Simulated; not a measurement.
**Single-point calculation of SiC**

SiC (slab, 6 atoms in the cell), computed with DFT, PBE, norm-conserving pseudopotentials, the program's default files, scalar-relativistic, no spin polarisation.

It belongs to a series of runs on one base structure; here: norm-conserving files.

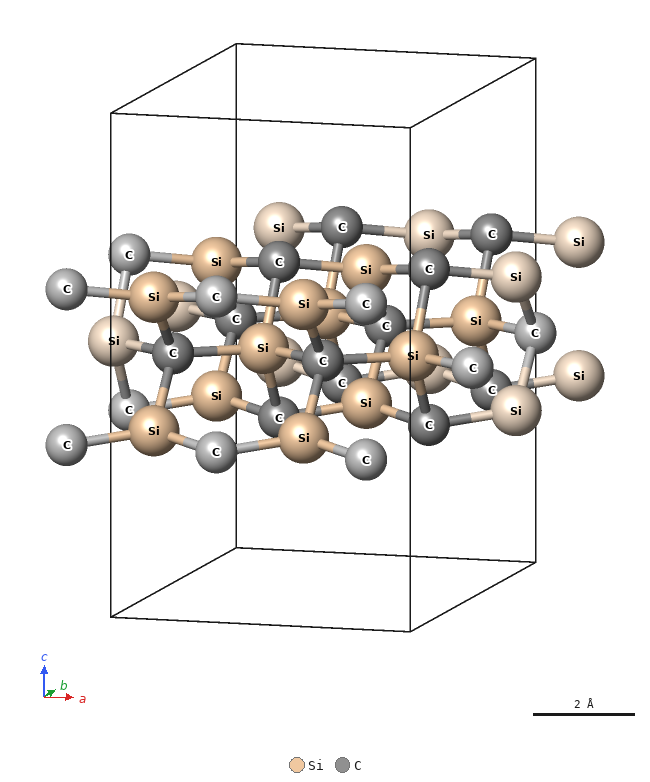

Fig. 1: The structure as given in the input (ball-and-stick view of the 2 × 2 repeat of the cell, with the vacuum cut short, seen slightly off an axis; neighbours outside the cell are drawn fainter). An atom can appear more than once, as a periodic image. Near neighbours in the periodic cell (some may lie outside the picture): Si has 3 C at 1.79 to 1.90 Å; C has 3 Si at 1.79 to 1.91 Å; Si has 4 C at 1.89 to 1.91 Å; C has 4 Si at 1.89 to 1.90 Å.

The input
```yaml
crystal:
  lattice:
    - [3.0969261021, 0.0, 0.0]
    - [0.0, 4.3797148953, 0.0]
    - [0.0, 0.0, 19.0969]
  atoms:
    - { symbol: Si, position: [0.25, 0.0890055961, 0.4297332308] }
    - { symbol: C, position: [0.75, 0.8918429881, 0.4180457444] }
    - { symbol: Si, position: [0.75, 0.6421708604, 0.4999999984] }
    - { symbol: C, position: [0.25, 0.396132017, 0.5000000004] }
    - { symbol: Si, position: [0.25, 0.0890055784, 0.5702667723] }
    - { symbol: C, position: [0.75, 0.89184296, 0.5819542536] }
kpoints:
  mp_grid: { grid: [8, 6, 1] }
scf:
  occupations: { method: fermi_dirac, width: 0.02 }
hamiltonian:
  xc: pbe
  pseudopotentials: { kind: nc }
output:
  forces: true
  stress: true
  eigenvalues: true
efield:
  axis: 3
  amplitude: 0
  dipole_correction: true
```

Machine: 2 threads of Intel Xeon @ 2.50GHz (Skylake/Cascade Lake), 12 GiB of memory available, shared host.

Launched with:
```bash
dft run input.yaml --threads 2 --pin off --max-ram 4096MiB --backend cpu --events-out ev --progress --plain --runs-dir out
```

Log
```
Engine: dft, x86_64-unknown-linux-gnu
Pseudopotentials: kind: nc
Pseudopotential: Si, nc, valence charge 4, recommended cutoff 489.804952 eV (normal), Si.nc.paw
Pseudopotential: C, nc, valence charge 4, recommended cutoff 1115.666836 eV (normal), C.nc.paw
Functional definition: PBE
  parameter kappa = 0.804
  parameter beta = 0.06672455060314922
  exchange = pbe_x(kappa = kappa, mu = beta*pi^2/3)
  correlation = pbe_c(beta = beta)
Crystal: 6 atoms, lattice volume = 259.024 Å³
Basis set: ecut = 1115.666836 eV, 21919 PW (Γ), exchange–correlation on 72×96×432 points (8 copies of the dense FFT grid, shifted against one another)
Bands: 18, of which v1, the nominal top of the filled ones, is band 12 counted from 1 (11 counted from 0)
Symmetry: 2 space group operations
k-points: 20 of 48 (time reversal used)
Non-local potential: Si, projectors of the file, l = 0: 2, l = 1: 2, l = 2: 2
Non-local potential: C, projectors of the file, l = 0: 2, l = 1: 2
Initial density: superposition of atomic densities (neutral atoms: chi_scale 0, normalization atom)
Initial wavefunctions: pseudopotential atomic-orbital guess
Functional: x = pbe(κ = 0.804, μ = 0.2195149727645171), c = pbe(β = 0.06672455060314922)
SCF iter   1: F=—  HF=-840.899767 eV  |F-HF|=—  |Δ(HF+E_count)|=         —  Δρ=8.16e-2  dr2=2.50e1  ethr=3.10e-3  p=0.000 e·Å  D=6.64e-14 V/Å  ΔV_dip=-0.00 eV  dr2_dipole=4.48e-8  V_vac-E_F(+/−)=8.76/8.76 eV  ⟨swp⟩=11.8  Hψ=3292  notcnv=0
efield: sawtooth ramp at fractional position 0.9500 (placed from the atoms, in the widest stretch of the axis that holds none; the zero of the levels goes with the place), width 0.1000; the density the first Hamiltonian is built on has a dipole p = 0.000 e·Å; the dipole correction subtracts the counter field D = 6.64e-14 V/Å, which shifts the + side's vacuum level by -0.00 eV against the − side's; the planar-averaged density in the ramp window peaks in size at 3.4e-8 e/Å³
preconditioner: auto → Resta (q_TF=auto, 1.835 Å⁻¹)  ε∞=1.9  [insulator: Δε(μ)=1.158 eV  Ē_g=11.613 eV  σ=0.020 eV  W_gap=1.00  n_scr=24 (ndim 8)  ℏωp=11.3 eV  f_vac=0.620  D(μ)=0.00/eV (n_scr^D=0)  ε∞_Penn≈1.9  vacuum switching on, ρ_ref=9.8e-3 e/Å³]
SCF iter   2: F=—  HF=-833.938562 eV  |F-HF|=—  |Δ(HF+E_count)|=    6.96e0  Δρ=2.98e-2  dr2=2.23e0  ethr=3.10e-3  p=-0.000 e·Å  D=-6.56e-5 V/Å  ΔV_dip=0.00 eV  dr2_dipole=1.59e-6  V_vac-E_F(+/−)=5.71/5.71 eV  ⟨swp⟩=5.0  Hψ=1421  notcnv=0  defer=30
preconditioner: auto → LDOS  [metal: Δε(μ)=0.029 eV  Ē_g=10.217 eV  σ=0.020 eV  W_gap=0.34  n_scr=24 (ndim 8)  ℏωp=11.3 eV  f_vac=0.632  D(μ)=7.43/eV (n_scr^D=48)  β→1.0]
SCF iter   3: F=—  HF=-833.594495 eV  |F-HF|=—  |Δ(HF+E_count)|=   3.44e-1  Δρ=1.08e-2  dr2=3.69e-1  ethr=3.10e-3  p=-0.000 e·Å  D=-5.41e-5 V/Å  ΔV_dip=0.00 eV  dr2_dipole=4.55e-7  V_vac-E_F(+/−)=5.92/5.92 eV  ⟨swp⟩=4.0  Hψ=877  notcnv=0  defer=25
SCF iter   4: F=—  HF=-833.523434 eV  |F-HF|=—  |Δ(HF+E_count)|=   7.11e-2  Δρ=2.77e-3  dr2=3.20e-2  ethr=1.54e-3  p=-0.000 e·Å  D=-3.95e-5 V/Å  ΔV_dip=0.00 eV  dr2_dipole=1.27e-7  V_vac-E_F(+/−)=5.40/5.40 eV  ⟨swp⟩=4.7  Hψ=704  notcnv=0  defer=24
SCF iter   5: F=—  HF=-833.519368 eV  |F-HF|=—  |Δ(HF+E_count)|=   4.07e-3  Δρ=1.19e-3  dr2=7.15e-3  ethr=1.33e-4  p=-0.000 e·Å  D=-2.64e-5 V/Å  ΔV_dip=0.00 eV  dr2_dipole=5.51e-8  V_vac-E_F(+/−)=5.36/5.36 eV  ⟨swp⟩=3.0  Hψ=631  notcnv=0  defer=28
SCF iter   6: F=—  HF=-833.517903 eV  |F-HF|=—  |Δ(HF+E_count)|=   1.47e-3  Δρ=3.14e-4  dr2=2.47e-4  ethr=2.98e-5  p=-0.000 e·Å  D=-1.09e-5 V/Å  ΔV_dip=0.00 eV  dr2_dipole=4.99e-9  V_vac-E_F(+/−)=5.28/5.28 eV  ⟨swp⟩=3.8  Hψ=666  notcnv=0  defer=28
SCF iter   7: F=—  HF=-833.517903 eV  |F-HF|=—  |Δ(HF+E_count)|=   3.38e-7  Δρ=5.46e-5  dr2=6.48e-6  ethr=1.03e-6  p=-0.000 e·Å  D=-4.88e-6 V/Å  ΔV_dip=0.00 eV  dr2_dipole=1.84e-9  V_vac-E_F(+/−)=5.28/5.28 eV  ⟨swp⟩=2.7  Hψ=641  notcnv=0  defer=28
SCF iter   8: F=—  HF=-833.517973 eV  |F-HF|=—  |Δ(HF+E_count)|=   7.00e-5  Δρ=9.35e-6  dr2=2.55e-7  ethr=2.70e-8  p=-0.000 e·Å  D=-2.19e-6 V/Å  ΔV_dip=0.00 eV  dr2_dipole=5.31e-10  V_vac-E_F(+/−)=5.28/5.28 eV  ⟨swp⟩=2.6  Hψ=627  notcnv=0  defer=27
SCF iter   9: F=-833.517973 eV  HF=-833.517973 eV  |F-HF|=2.02e-8  |Δ(HF+E_count)|=   2.00e-7  Δρ=3.17e-6  dr2=3.74e-8  ethr=4.17e-10  p=-0.000 e·Å  D=-1.33e-6 V/Å  ΔV_dip=0.00 eV  dr2_dipole=2.01e-10  V_vac-E_F(+/−)=5.28/5.28 eV  ⟨swp⟩=19.1  Hψ=3104  notcnv=0
SCF 1 converged in 9 iterations: F = -833.517973 eV  dr2 = 3.74e-8
```

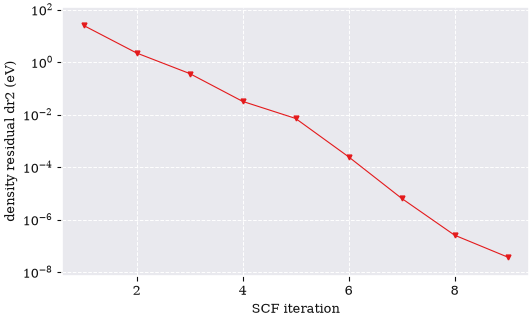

Fig. 2: Convergence of the self-consistent field: density residual dr2 against the SCF iteration. The residual falls at every step.

```
SCF converged after 9 iterations
Free energy (F): -833.517973 eV
Harris-Foulkes:  -833.517973 eV  (|F-HF|=2.02e-8)
Internal energy: -833.513296 eV  (E = F + TS)
E sigma→0 (E₀):  -833.515635 eV
Entropy (-TS):   -0.004677 eV (-0.780 meV/atom)
Fermi energy:    -1.567944 eV
Dipole field:    D = 0.000015 V/Å  (p = 0.000022 e·Å, saw-weighted, corrected)
Work function:   Φ+ = 5.2759 eV   Φ− = 5.2762 eV
Levels:          The Fermi level and band energies are counted from a zero that moves with the ramp; work functions are not
--- Per-component energies (eV) ---
  E_band       = -183.949576
  E_kinetic    = 469.397177
  E_local      = -7580.650144  (includes V_loc(G=0)·N_el)
  E_nonlocal   = 64.813471
  E_hartree    = 3593.851074
  E_xc         = -302.569019
  E_vxc        = -325.211044  (∫ρ·V_xc dr)
  E_efield     = 0.000000  (sawtooth field / dipole correction)
  E_vefield    = 0.000000  (∫n·V_field dr)
  E_ewald      = 2921.644145
  E_smearing   = -0.004677  (= −TS)
  E_closure    = 0.000000  (closes the sum)
  Σ components = -833.517973   (vs F -833.517973, Δ=0.00e0)
--- Forces (eV/Å), atoms counted from 1 ---
  atom   1  Si     0.00000000     0.00804295     0.00795465
  atom   2  C      0.00000000    -0.01004570     0.00157686
  atom   3  Si     0.00000000     0.01197235     0.00000758
  atom   4  C      0.00000000    -0.00784143    -0.00001866
  atom   5  Si     0.00000000     0.00803720    -0.00794822
  atom   6  C      0.00000000    -0.01006284    -0.00158968
  max |Σ_I F_I| component: 1.03e-4 eV/Å
--- Stress (GPa, compression-positive) ---
        0.876756      -0.000000      -0.000000
       -0.000000      -0.137358      -0.000001
       -0.000000      -0.000001      -0.016387
  P = ⅓ Tr σ = 0.2410 GPa (2.410 kbar)
--- Band table (eV; the first three rows and the last of 20) ---
  k-point 0: bands = ["-17.0006", "-14.1795", "-12.6133", "-9.5319", "-6.7261", "-6.4793", "-5.6456", "-5.2719", "-3.9028", "-2.8627", "-2.8236", "-2.2589", "-0.1216", "0.1019", "2.0138", "3.1037", "3.6126", "3.7555"]
  k-point 1: bands = ["-16.8316", "-14.1189", "-13.2308", "-9.1280", "-7.3764", "-6.3726", "-5.1509", "-4.8200", "-3.8883", "-3.0283", "-2.7569", "-2.5742", "0.0159", "0.5163", "1.7124", "3.2921", "3.7859", "3.8561"]
  k-point 2: bands = ["-16.3401", "-14.3537", "-13.9879", "-8.5877", "-8.2817", "-5.6945", "-4.8138", "-4.1228", "-3.8589", "-3.5261", "-3.2847", "-1.9121", "-0.0196", "1.1873", "1.2290", "3.7947", "3.9842", "4.1832"]
  k-point 19: bands = ["-13.6509", "-13.4314", "-12.0646", "-10.9310", "-9.7931", "-9.0679", "-5.8635", "-5.3529", "-5.2031", "-4.9613", "-2.2875", "-1.5236", "-1.2634", "1.0273", "2.5563", "4.3579", "4.8297", "4.9822"]
```

Key numbers

- outcome: converged
- electrons treated: 24
- free energy: −833.5180 eV
- Fermi energy: −1.568 eV
- largest force (length of the vector): 0.012 eV/Å
- wall time: 33 s (CPU time 64 s)
- peak memory: 0.88 GiB
